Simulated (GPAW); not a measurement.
## Work function of OH/W(110) at several levels

Aim: the work function of both faces of OH/W(110), and its spread over functionals and bases.

Main program and level: GPAW 26.7.0; GPAW, PAW setups; slab in vacuum, relaxation, in the first sound run; inputs show where later runs differ.

## (1) The starting structure

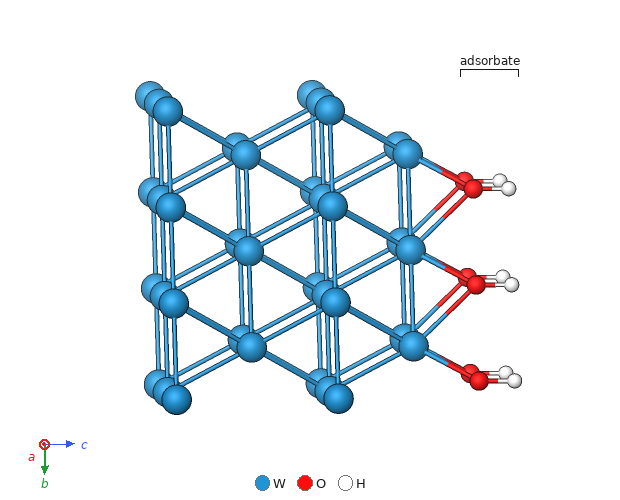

Start, viewed from the side, with the c axis across the page; tungsten blue, oxygen red, hydrogen white. 2×3×1 cells are drawn. Some periodic images of atoms are drawn too.

The cell holds 6 atoms: 4 W, 1 O and 1 H. Its edges and angles: a = 2.737 Å, b = 2.737 Å, c = 27.383 Å, α = 90.0°, β = 90.0°, γ = 70.5°. Vacuum lies along c.

## (2) Relaxing the atoms

The atoms are relaxed first, since the surface dipole, and with it the work function, follows the positions of the outer layers. The lowest 2 atoms are held at bulk positions and keep their forces.

run.py

```python
import json
import numpy as np
from ase import Atoms
from ase.constraints import FixAtoms
from ase.optimize import BFGS
from gpaw import GPAW, PW

slab = Atoms(
    ['W', 'W', 'W', 'W', 'O', 'H'],
    positions=[
        [0.00000, 0.00000, 9.00000],
        [2.23446, -0.00000, 11.23446],
        [0.00000, 0.00000, 13.46891],
        [2.23446, -0.00000, 15.70337],
        [3.75389, -0.00000, 17.40329],
        [3.75389, -0.00000, 18.38329]],
    cell=[[2.23446, -1.58, 0.0], [2.23446, 1.58, 0.0], [0.0, 0.0, 27.38329]],
    pbc=[True, True, False])

slab.calc = GPAW(mode=PW(500), xc='PBE', kpts={'size': (12, 12, 1), 'gamma': True},
                 occupations={'name': 'fermi-dirac', 'width': 0.1}, nbands='160%',
                 convergence={'density': 1e-05}, maxiter=200,
                 poissonsolver={'dipolelayer': 'xy'},
                 symmetry={'tolerance': 1e-3, 'extra_ids': [1, 1, 0, 0, 0, 0]}, txt='slab.txt')
result = {}
slab.set_constraint(FixAtoms([0, 1]))
path = []
opt = BFGS(slab, maxstep=0.2)
opt.attach(lambda: path.append((slab.get_potential_energy(), slab.positions.tolist(), slab.get_forces().tolist())))
result['relaxed'] = bool(opt.run(fmax=0.03, steps=40))
result['path'] = path
energy = slab.get_potential_energy()
fermi = slab.calc.get_fermi_level()
v = slab.calc.get_electrostatic_potential().mean((0, 1)) - fermi
n = slab.calc.get_pseudo_density().mean((0, 1))
L = slab.cell[2, 2]
z = np.arange(len(v)) * L / len(v)
low, high = slab.positions[:, 2].min(), slab.positions[:, 2].max()
below, above = np.interp([low - 6.8, high + 6.8], z, v)
slopes = [np.interp(x, z, np.gradient(v, z)) for x in (low - 6.8, high + 6.8)]
eps = np.array([[slab.calc.get_eigenvalues(k, s) for k in range(len(slab.calc.get_ibz_k_points()))]
                for s in range(slab.calc.get_number_of_spins())]) - fermi
top, bottom = eps[eps < 0].max(), eps[eps > 0].min()
dipole = slab.get_dipole_moment()[2]
print(f'energy {energy:.4f} eV, Fermi level {fermi:.4f} eV, dipole {dipole:.5f} e A')
print(f'potential 6.8 A off the faces, from the Fermi level: lower {below:.4f} eV, upper {above:.4f} eV')
print(f'slope of the potential there: lower {slopes[0]:.5f}, upper {slopes[1]:.5f} eV/A')
print(f'nearest levels on the mesh: {top:.4f} and {bottom:.4f} eV')
print('magnetic moment', round(slab.get_magnetic_moment(), 3))
result.update(energy=energy, fermi=fermi, dipole=dipole, below=below, above=above, slopes=slopes, edges=[top, bottom],
              z=z.tolist(), v=v.tolist(), n=n.tolist(), positions=slab.positions.tolist(),
              forces=slab.get_forces(apply_constraint=False).tolist(), moments=slab.get_magnetic_moments().tolist())
json.dump(result, open('result.json', 'w'))
```

On the command line:

```bash
OMP_NUM_THREADS=1 OPENBLAS_NUM_THREADS=1 python run.py
```

Log:

```text
Step          Energy          fmax
BFGS:    0      -54.335033        2.094953
BFGS:    1      -54.436645        1.485199
BFGS:    2      -54.568508        1.208178
BFGS:    3      -54.595247        0.696389
BFGS:    4      -54.616432        0.457718
BFGS:    5      -54.625262        0.440067
BFGS:    6      -54.633856        0.328162
BFGS:    7      -54.637439        0.374619
BFGS:    8      -54.649293        0.504395
BFGS:    9      -54.658134        0.578652
BFGS:   10      -54.668088        0.372083
BFGS:   11      -54.671839        0.252285
BFGS:   12      -54.674049        0.235882
BFGS:   13      -54.676499        0.188893
BFGS:   14      -54.678697        0.172646
BFGS:   15      -54.679854        0.129650
[...]
BFGS:   26      -54.683396        0.039843
BFGS:   27      -54.683435        0.030438
BFGS:   28      -54.683474        0.037390
BFGS:   29      -54.683529        0.038430
BFGS:   30      -54.683574        0.073089
BFGS:   31      -54.683738        0.052110
BFGS:   32      -54.683955        0.037428
BFGS:   33      -54.684150        0.013046
energy -54.6370 eV, Fermi level 3.1835 eV, dipole 0.11283 e A
potential 6.8 A off the faces, from the Fermi level: lower 4.9045 eV, upper 2.0172 eV
slope of the potential there: lower 0.00024, upper 0.00102 eV/A
nearest levels on the mesh: -0.0551 and 0.0065 eV
magnetic moment 0.0
```

The job ended after 2.3 h (1 thread of Arm Neoverse V1, shared host; peak memory 0.42 GiB).

Relaxation path (22 of 34):

| step | energy less that of the first step (eV) | largest force (eV/Å) |
| --- | --- | --- |
| 1 | 0.0000 | 2.0950 |
| 3 | -0.2266 | 1.2082 |
| 4 | -0.2523 | 0.6964 |
| 6 | -0.2818 | 0.4401 |
| 7 | -0.2907 | 0.3282 |
| 9 | -0.3070 | 0.5044 |
| 10 | -0.3163 | 0.5787 |
| 12 | -0.3302 | 0.2523 |
| 14 | -0.3354 | 0.1889 |
| 15 | -0.3382 | 0.1726 |
| 17 | -0.3402 | 0.0698 |
| 18 | -0.3403 | 0.0396 |
| 20 | -0.3404 | 0.0469 |
| 21 | -0.3406 | 0.0592 |
| 23 | -0.3421 | 0.1006 |
| 25 | -0.3441 | 0.0862 |
| 26 | -0.3448 | 0.0470 |
| 28 | -0.3449 | 0.0304 |
| 29 | -0.3448 | 0.0374 |
| 31 | -0.3445 | 0.0731 |
| 32 | -0.3449 | 0.0521 |
| 34 | -0.3459 | 0.0130 |

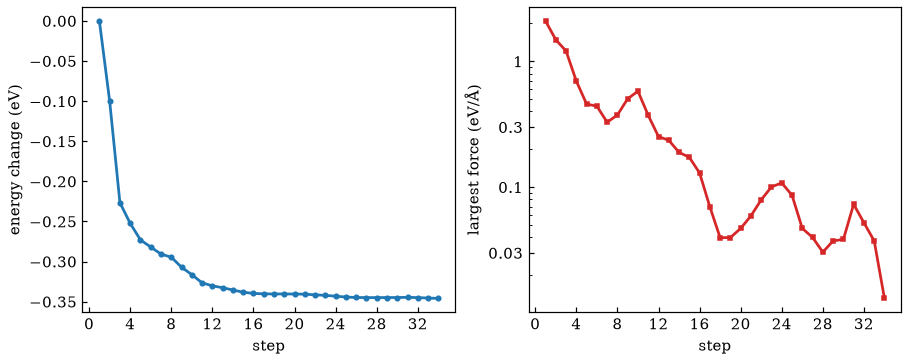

Energy and largest force along the relaxation.

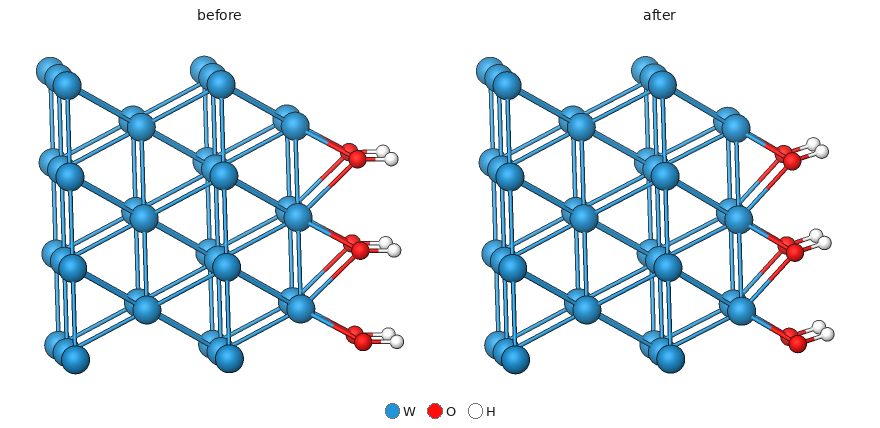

Before and after, at one scale.

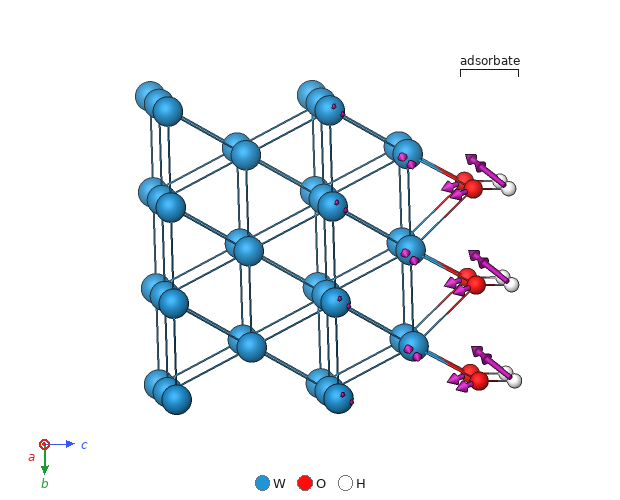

Displacements in the relaxation, exaggerated; the longest in the cell stands for 0.43 Å. 2×3×1 cells are drawn. Some periodic images of atoms are drawn too.

The atoms that moved most (Å):

| atom | dx | dy | dz | length |
| --- | --- | --- | --- | --- |
| H6 | -0.342 | 0.000 | -0.254 | 0.426 |
| O5 | 0.090 | 0.000 | -0.162 | 0.186 |
| W4 | 0.103 | 0.000 | 0.015 | 0.104 |
| W3 | 0.017 | 0.000 | 0.036 | 0.040 |

The relaxed structure:

```xyz
6
Lattice="2.2345 -1.5800 0.0000 2.2345 1.5800 0.0000 0.0000 0.0000 27.3833" Properties=species:S:1:pos:R:3
W     0.0000    0.0000    9.0000
W     2.2345    0.0000   11.2345
W     0.0168    0.0000   13.5050
W     2.3378    0.0000   15.7188
O     3.8435    0.0000   17.2408
H     3.4120    0.0000   18.1293
```

Numbers from this step:

| Item | Value |
| --- | --- |
| dipole along the normal | 0.1128 e·Å |
| levels nearest the Fermi level on the mesh | -0.05515, 0.006499 eV from the Fermi level |
| upper work function | 2.017 eV |
| lower work function | 4.904 eV |

The electrostatic potential energy of an electron (without an applied field's), less the Fermi level, planar mean oscillates, so the rows of the table below give means over windows of 2.28 Å about each position, cut where the curve ends. Its maxima inside the range that stand out by 2 % of the span (Å: eV): 3.0: 4.90, 10.1: -2.74, 12.4: -2.56, 14.6: -3.06, 16.7: -5.44. Its minima: 9.0: -29.3, 11.2: -29.8, 13.5: -29.8, 15.7: -30.2, 17.2: -12.4.

The electrostatic potential energy of an electron (without an applied field's), less the Fermi level, planar mean by z; means over each step:

| z (Å) | electrostatic potential energy of an electron (without an applied field's), less the Fermi level, planar mean (eV) |
| --- | --- |
| 1.14 | 4.78 |
| 3.42 | 4.90 |
| 5.70 | 4.83 |
| 7.98 | -6.93 |
| 10.26 | -14.9 |
| 12.54 | -14.5 |
| 14.82 | -15.4 |
| 17.10 | -8.42 |
| 19.38 | 1.19 |
| 21.66 | 1.99 |
| 23.94 | 2.02 |
| 26.22 | 2.09 |

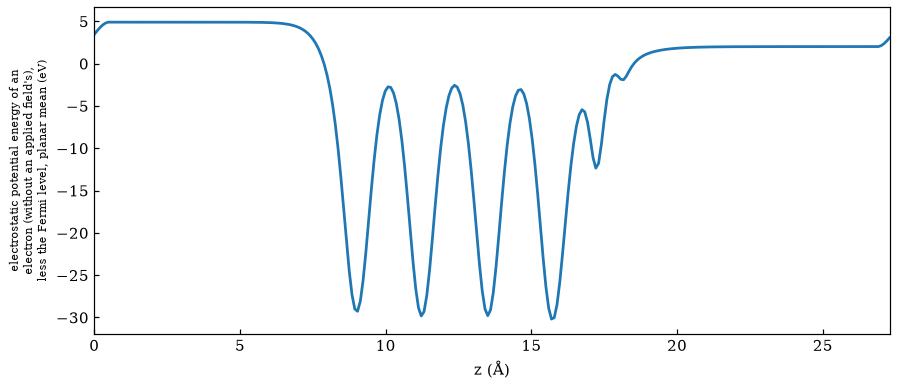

Electrostatic potential energy of an electron (without an applied field's), less the Fermi level, planar mean, plotted against z.

The pseudo valence density, planar mean oscillates, so the rows of the table below give means over windows of 2.28 Å about each position, cut where the curve ends. Its maxima inside the range that stand out by 2 % of the span (Å: e/Å³): 8.9: 1.84, 11.2: 1.85, 13.5: 1.85, 15.8: 1.85, 17.3: 1.02. Its minima: 10.1: 0.357, 12.4: 0.336, 14.6: 0.368, 16.5: 0.458.

The pseudo valence density, planar mean by z; means over each step:

| z (Å) | pseudo valence density, planar mean (e/Å³) |
| --- | --- |
| 3.42 | 9.2e-6 |
| 5.70 | 0.00243 |
| 7.98 | 0.527 |
| 10.26 | 0.901 |
| 12.54 | 0.876 |
| 14.82 | 0.918 |
| 17.10 | 0.665 |
| 19.38 | 0.0235 |
| 21.66 | 3.0e-4 |
| 23.94 | 1.3e-5 |

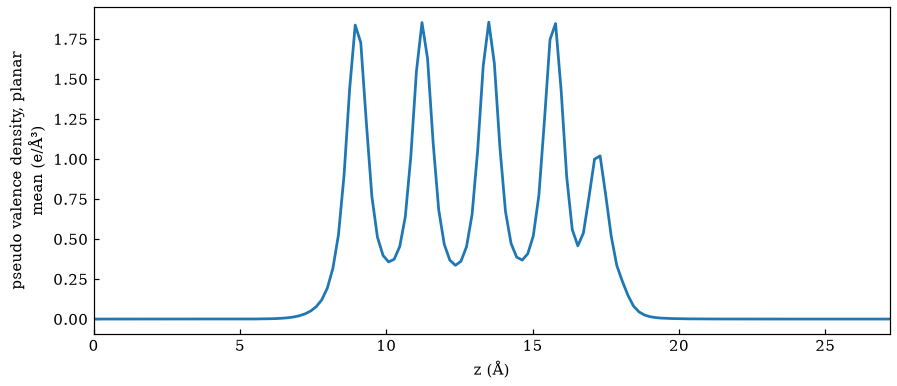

Pseudo valence density, planar mean against z.

The relaxation lowered the energy of the cell by 0.346 eV (energies extrapolated to zero smearing; the optimiser's log prints free energies). The largest force left on a free atom is 0.013 eV/Å.

## (3) The slab's potential

With the geometry fixed, the planar mean of the potential gives the vacuum level on each side.

This step: GPAW, PAW setups; slab in vacuum (GPAW 26.7.0).

Changes to run.py since step 2:

```diff
@@ -3,4 +3,2 @@
 from ase import Atoms
-from ase.constraints import FixAtoms
-from ase.optimize import BFGS
 from gpaw import GPAW, PW
@@ -12,6 +10,6 @@
         [2.23446, -0.00000, 11.23446],
-        [0.00000, 0.00000, 13.46891],
-        [2.23446, -0.00000, 15.70337],
-        [3.75389, -0.00000, 17.40329],
-        [3.75389, -0.00000, 18.38329]],
+        [0.01681, 0.00000, 13.50503],
+        [2.33777, -0.00000, 15.71875],
+        [3.84348, -0.00000, 17.24081],
+        [3.41195, -0.00000, 18.12928]],
     cell=[[2.23446, -1.58, 0.0], [2.23446, 1.58, 0.0], [0.0, 0.0, 27.38329]],
@@ -23,10 +21,4 @@
                  poissonsolver={'dipolelayer': 'xy'},
-                 symmetry={'tolerance': 1e-3, 'extra_ids': [1, 1, 0, 0, 0, 0]}, txt='slab.txt')
+                 symmetry={'tolerance': 1e-3}, txt='slab.txt')
 result = {}
-slab.set_constraint(FixAtoms([0, 1]))
-path = []
-opt = BFGS(slab, maxstep=0.2)
-opt.attach(lambda: path.append((slab.get_potential_energy(), slab.positions.tolist(), slab.get_forces().tolist())))
-result['relaxed'] = bool(opt.run(fmax=0.03, steps=40))
-result['path'] = path
 energy = slab.get_potential_energy()
```

Log:

```text
energy -54.6370 eV, Fermi level 3.1834 eV, dipole 0.11281 e A
potential 6.8 A off the faces, from the Fermi level: lower 4.9043 eV, upper 2.0174 eV
slope of the potential there: lower 0.00024, upper 0.00102 eV/A
nearest levels on the mesh: -0.0551 and 0.0065 eV
magnetic moment 0.0
```

It took 5.7 min on 1 thread; peak memory 0.41 GiB.

This step gave:

- levels nearest the Fermi level on the mesh: -0.05513, 0.006542 eV from the Fermi level

The electrostatic potential energy of an electron (without an applied field's), less the Fermi level, planar mean oscillates, so the rows of the table below give means over windows of 2.28 Å about each position, cut where the curve ends. Its maxima inside the range that stand out by 2 % of the span (Å: eV): 3.0: 4.90, 10.1: -2.74, 12.4: -2.56, 14.6: -3.06, 16.7: -5.44. Its minima: 9.0: -29.3, 11.2: -29.8, 13.5: -29.8, 15.7: -30.2, 17.2: -12.4.

The electrostatic potential energy of an electron (without an applied field's), less the Fermi level, planar mean by z; means over each step:

(Unchanged from step 2.)

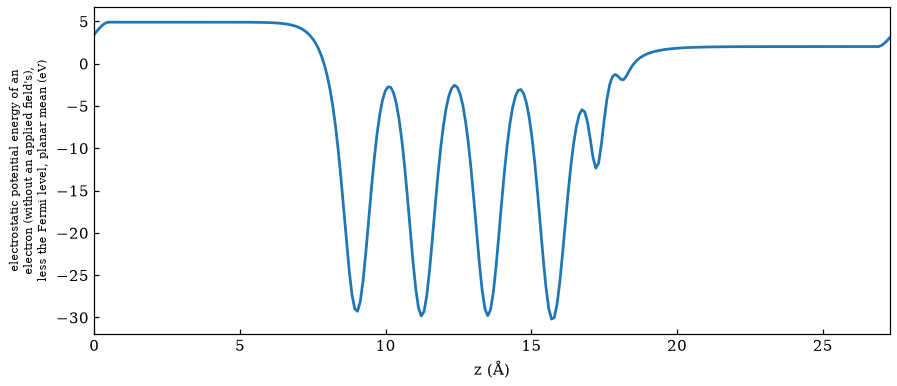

Electrostatic potential energy of an electron (without an applied field's), less the Fermi level, planar mean, plotted against z.

The pseudo valence density, planar mean oscillates, so the rows of the table below give means over windows of 2.28 Å about each position, cut where the curve ends. Its maxima inside the range that stand out by 2 % of the span (Å: e/Å³): 8.9: 1.84, 11.2: 1.85, 13.5: 1.85, 15.8: 1.85, 17.3: 1.02. Its minima: 10.1: 0.357, 12.4: 0.336, 14.6: 0.368, 16.5: 0.458.

Pseudo valence density, planar mean against z; means over each step:

| z (Å) | pseudo valence density, planar mean (e/Å³) |
| --- | --- |
| 3.42 | 9.2e-6 |
| 5.70 | 0.00243 |
| 7.98 | 0.527 |
| 10.26 | 0.901 |
| 12.54 | 0.876 |
| 14.82 | 0.918 |
| 17.10 | 0.665 |
| 19.38 | 0.0235 |
| 21.66 | 3.0e-4 |
| 23.94 | 1.3e-5 |

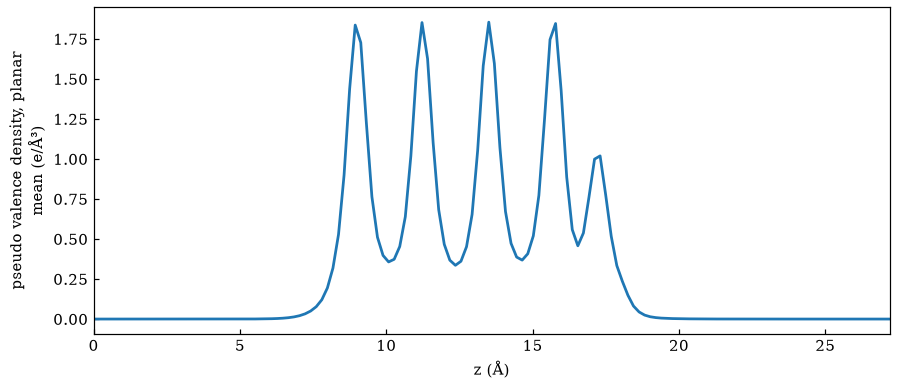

Pseudo valence density, planar mean, plotted against z.

Force by atom:

| atom | x (eV/Å) | y (eV/Å) | z (eV/Å) | size |
| --- | --- | --- | --- | --- |
| W1 | -0.012 | 0.000 | 0.368 | 0.368 |
| W2 | 0.028 | 0.000 | -0.322 | 0.323 |
| W3 | -0.005 | 0.000 | 0.000 | 0.005 |
| W4 | -0.001 | 0.000 | -0.004 | 0.004 |
| O5 | -0.013 | 0.000 | 0.002 | 0.013 |
| H6 | 0.005 | 0.000 | -0.006 | 0.007 |

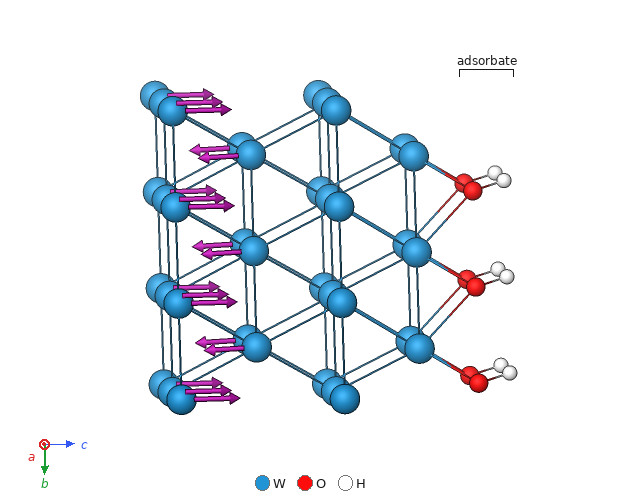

Force as arrows, the longest 0.368 eV/Å. 2×3×1 cells are drawn. Some periodic images of atoms are drawn too.

The potential is flat to 0.001 eV/Å where it is read, so the vacuum is wide enough.

[end of part 1 of 2]

[Logs are printed without paths, hosts, clocks, repeated set-up lines and the standing remarks that a program may print on its own settings, such as how far it seeks lower states.]

[Hosts, paths, dates, database ids (printed as entryN), source tags and the programs' standing remarks are cut or masked in the printed files.]
